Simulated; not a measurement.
# SiC/TaN: a contact from a semiconductor to a metal, part 2 of 6

Is SiC/TaN a contact for electrons or for holes? The semiconductor is SiC zinc blende(111), undoped, with its far face capped by hydrogen, and the metal is TaN rock salt(111), in direct contact. After relaxation the nearest pair at the metal is Ta–Si at 3.00 Å, at a slant. The common net has a side of 3.097 Å, which strains the semiconductor by +0.0 % and the metal by -0.9 %, against typed lattice constants near PBE's. The first steps treat the bulk crystals alone.

PBE DFT, plane waves, PAW files (the session's first sound run).

So far. Step 2 (Layer spacing of the electrode, electrode SiC zinc …): Little changed from the start: no atom moved by 0.005 Å and no cell edge by 0.1 %.

## (3) The strained electrode, electrode TaN rock salt(111)

System of this step: TaN. Symmetry: R-3m, No. 166, trigonal system. The conventional cell has a = 3.097 Å, b = 3.097 Å, c = 7.704 Å, α = 90.00°, β = 90.00°, γ = 120.00°. Ta has 6 N at 2.20 Å nearest. Nearest to N lie 6 Ta at 2.20 Å. Farther neighbours and most contacts between anions are not listed.

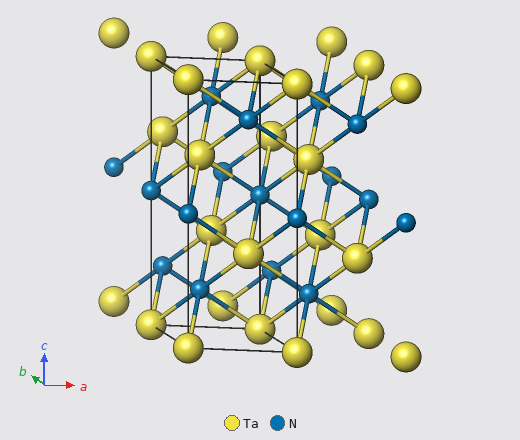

The cell of this step (tantalum yellow, nitrogen blue). Bonds to atoms that aren't drawn are left out. 2×2×1 cells are drawn. Some periodic images of atoms are drawn too.

The electrode is held to the junction's net and relaxed along the normal; its spacing is used for the ideal lead layers.

Input file input.yaml:

```yaml
crystal:
  lattice:
    - [3.097, 0.0, 0.0]
    - [-1.5485, 2.6820806755, 0.0]
    - [0.0, 0.0, 7.7043809547]
  atoms:
    - { symbol: Ta, position: [0.0, 0.0, 0.0] }
    - { symbol: "N", position: [0.3333333333, 0.6666666667, 0.1666666667] }
    - { symbol: Ta, position: [0.6666666667, 0.3333333333, 0.3333333333] }
    - { symbol: "N", position: [0.0, 0.0, 0.5] }
    - { symbol: Ta, position: [0.3333333333, 0.6666666667, 0.6666666667] }
    - { symbol: "N", position: [0.6666666667, 0.3333333333, 0.8333333333] }
kpoints:
  mp_grid: { grid: [12, 12, 4] }
scf:
  occupations: { method: fermi_dirac, width: 0.1 }
  max_iter: 150
hamiltonian:
  xc: pbe
relax:
  f_tol: 0.01
  max_steps: 40
  cell: { fix: [a, b, angles] }
```

Started as:

```bash
$ dft run input.yaml --threads 4 --pin off --max-ram 12288MiB --backend cpu --events-out ev --progress --plain --runs-dir out
```

Numbers of over 12 decimals in the logs are rounded to 6 here.

Log:

```text
[...]
Crystal: 6 atoms, lattice volume = 63.996 Å³
Basis set: ecut = 420 eV, 1225 PW (Γ), exchange–correlation on 48×48×108 points (8 copies of the dense FFT grid, shifted against one another)
Bands: 33, of which v1, the nominal top of the filled ones, is band 27 counted from 1 (26 counted from 0)
Symmetry: 36 space group operations
[...]
k-points: 69 of 576
[...]
SCF iter   1: F=—  HF=-30953.782559 eV  |F-HF|=—  |Δ(HF+E_count)|=         —  Δρ=1.88e-3  dr2=1.28e-3  ethr=1.77e-3  ⟨swp⟩=5.4  Hψ=20097  notcnv=0  defer=14
automatic band count: the SCF goes on with 39 bands, as 33 were too few: the levels above may hold too much charge
[...]
SCF iter   2: F=—  HF=-30953.782497 eV  |F-HF|=—  |Δ(HF+E_count)|=   6.18e-5  Δρ=9.86e-4  dr2=2.60e-4  ethr=2.36e-6  ⟨swp⟩=2.0  Hψ=5083  notcnv=0  defer=14
[...]
SCF iter   6: F=-30953.782885 eV  HF=-30953.782885 eV  |F-HF|=6.18e-11  |Δ(HF+E_count)|=   8.70e-9  Δρ=1.17e-6  dr2=4.10e-10  ethr=2.31e-11  ⟨swp⟩=2.0  Hψ=7804  notcnv=0
SCF 1 converged in 6 iterations: F = -30953.782885 eV  dr2 = 4.10e-10
[...]
relax step   1: F+E_penalty+E_count = -30953.78288458 eV  Δ(F+E_penalty+E_count) = +0.000e0 eV  max|allowed force component| = 3.163e-27 eV/Å  Δτ_max = 0.0000 Å  P = +3.467 GPa  Ω = 63.996 Å³  fix = [a, b, alpha, beta, gamma]  reactions: a +4.412, b +4.412 GPa  (6 SCF iters, dr2 threshold 1.00e-7 eV, accepted)
Crystal: 6 atoms, lattice volume = 64.304 Å³
Basis set: ecut = 420 eV, 1249 PW (Γ), exchange–correlation on 48×48×108 points (8 copies of the dense FFT grid, shifted against one another)
Bands: 39, of which v1, the nominal top of the filled ones, is band 27 counted from 1 (26 counted from 0)
[...]
SCF iter   6: F=-30953.783005 eV  HF=-30953.783005 eV  |F-HF|=3.64e-12  |Δ(HF+E_count)|=  3.93e-10  Δρ=3.16e-7  dr2=4.93e-11  ethr=9.55e-12  ⟨swp⟩=1.2  Hψ=6891  notcnv=0
SCF 2 converged in 6 iterations: F = -30953.783005 eV  dr2 = 4.93e-11
relax step   2: F+E_penalty+E_count = -30953.78300491 eV  Δ(F+E_penalty+E_count) = -1.203e-4 eV  max|allowed force component| = 4.687e-26 eV/Å  Δτ_max = 0.0000 Å  P = +1.822 GPa  Ω = 64.304 Å³  energy of the carried Pulay correction = -9.626e-4 eV  fix = [a, b, alpha, beta, gamma]  reactions: a +2.953, b +2.953 GPa  (6 SCF iters, dr2 threshold 6.00e-7 eV, accepted)
Crystal: 6 atoms, lattice volume = 64.237 Å³
[...]
SCF iter   6: F=-30953.783308 eV  HF=-30953.783308 eV  |F-HF|=0.00e0  |Δ(HF+E_count)|=  1.09e-11  Δρ=6.44e-8  dr2=1.71e-12  ethr=1.00e-12  ⟨swp⟩=1.0  Hψ=5973  notcnv=0
SCF 3 converged in 6 iterations: F = -30953.783308 eV  dr2 = 1.71e-12
relax step   3: F+E_penalty+E_count = -30953.78330826 eV  Δ(F+E_penalty+E_count) = -3.034e-4 eV  max|allowed force component| = 1.296e-26 eV/Å  Δτ_max = 0.0000 Å  P = +2.177 GPa  Ω = 64.237 Å³  energy of the carried Pulay correction = -7.531e-4 eV  fix = [a, b, alpha, beta, gamma]  reactions: a +3.269, b +3.269 GPa  (6 SCF iters, dr2 threshold 4.84e-7 eV, accepted)
[...]
SCF iter   8: F=-30953.784062 eV  HF=-30953.784062 eV  |F-HF|=3.64e-12  |Δ(HF+E_count)|=    0.00e0  Δρ=2.19e-10  dr2=1.60e-17  ethr=1.00e-12  ⟨swp⟩=1.2  Hψ=5683  notcnv=0
SCF 4 converged in 8 iterations: F = -30953.784062 eV  dr2 = 1.60e-17
relax step   4: F+E_penalty+E_count = -30953.78406187 eV  Δ(F+E_penalty+E_count) = -7.536e-4 eV  max|allowed force component| = 8.732e-28 eV/Å  Δτ_max = 0.0000 Å  P = +2.196 GPa  Ω = 64.237 Å³  fix = [a, b, alpha, beta, gamma]  reactions: a +3.280, b +3.280 GPa  stress off target by 2.81e-2 GPa on what of the cell is left free  SCF on the basis re-selected at this cell (its energy is not comparable with the rows above)  (8 SCF iters)
basis re-selected at this cell: Δ(F+E_penalty+E_count) = -7.536e-4 eV, ΔP = +0.019 GPa vs the last step (what re-selecting the basis moved, of the pressure what is left beyond the Pulay correction that the steps carried, after the strain that the cell walked since its last selection, with what the two solves' SCF thresholds leave and, on support functions, any second-order correction that the steps lacked; it is no m [...]
SCF converged after 8 iterations
Free energy (F): -30953.784062 eV
[...]
Internal energy: -30953.700516 eV  (E = F + TS)
E sigma→0 (E₀):  -30953.742289 eV
Entropy (-TS):   -0.083546 eV (-13.924 meV/atom)
Fermi energy:    21.525876 eV
[...]
--- Stress (GPa, compression-positive) ---
        3.279871       0.000000       0.000000
        0.000000       3.279871      -0.000000
        0.000000      -0.000000       0.028078
  P = ⅓ Tr σ = 2.1959 GPa (21.959 kbar)
--- Relaxed structure (3 steps of the walk, 3 accepted, 1 SCFs on fresh bases) ---
[...]
cell:  # Å, volume = 64.2370 Å³
    - [3.097000, 0, 0]
    - [-1.548500, 2.682081, 0]
    - [0, 0, 7.733429]
  atoms:
    - { symbol: Ta, position: [0, 0, 0] }
    - { symbol: N, position: [0.333333, 0.666667, 0.166667] }
    - { symbol: Ta, position: [0.666667, 0.333333, 0.333333] }
    - { symbol: N, position: [0, 0, 0.500000] }
    - { symbol: Ta, position: [0.333333, 0.666667, 0.666667] }
    - { symbol: N, position: [0.666667, 0.333333, 0.833333] }
```

It took 8.5 s on 4 threads of Arm Neoverse V1, shared host; peak memory 0.46 GiB; 32 s of CPU time.

Relaxation path:

```csv
step,energy less that of the first step (eV),largest force component (eV/Å),pressure (GPa),volume (Å³)
1,0.0000,0.0000,3.47,64.00
2,-0.0001,0.0000,1.82,64.30
3,-0.0004,0.0000,2.18,64.24
4*,-0.0012,0.0000,2.20,64.24
```

Relaxation steps marked * repeat the geometry before them on a plane-wave basis chosen anew for their cell, so energy and pressure can jump there.

Forces are held to the 36 operations that the run works with; a distortion that breaks them can't arise in this run.

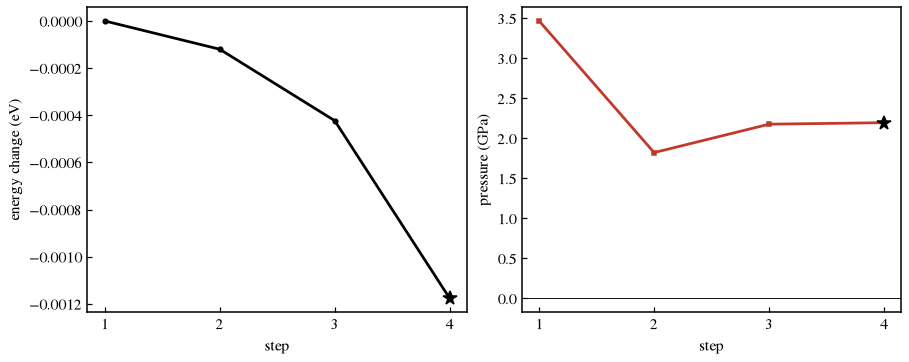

Energy and pressure along the relaxation. Stars mark steps on a basis chosen anew.

```csv
"conventional cell, symmetrised",before,after,change
a (Å),3.097,3.097,-0.0 %
b (Å),3.097,3.097,-0.0 %
c (Å),7.704,7.733,+0.4 %
volume (Å³/atom),10.67,10.71,+0.4 %
```

Final coordinates:

```cif
data_structure
_symmetry_space_group_name_H-M 'P 1'
_symmetry_Int_Tables_number 1
_cell_length_a 3.0970
_cell_length_b 3.0970
_cell_length_c 7.7334
_cell_angle_alpha 90.000
_cell_angle_beta 90.000
_cell_angle_gamma 120.000
_cell_volume 64.24
loop_
_atom_site_label
_atom_site_type_symbol
_atom_site_fract_x
_atom_site_fract_y
_atom_site_fract_z
_atom_site_occupancy
Ta1 Ta 0.00000 0.00000 0.00000 1
N2 N 0.33333 0.66667 0.16667 1
Ta3 Ta 0.66667 0.33333 0.33333 1
N4 N 0.00000 0.00000 0.50000 1
Ta5 Ta 0.33333 0.66667 0.66667 1
N6 N 0.66667 0.33333 0.83333 1
```

This step gave:

| Quantity | Value |
| --- | --- |
| free energy | -30953.7841 eV |
| Fermi energy | 21.53 eV |
| pressure | 2.196 GPa |

(Continued in part 3 of 6.)

[Logs are printed without paths, hosts, clocks, repeated set-up lines and the standing remarks that a program may print on its own settings, such as how far it seeks lower states.]

[Hosts, paths, dates, database ids (printed as entryN), source tags and the programs' standing remarks are cut or masked in the printed files.]
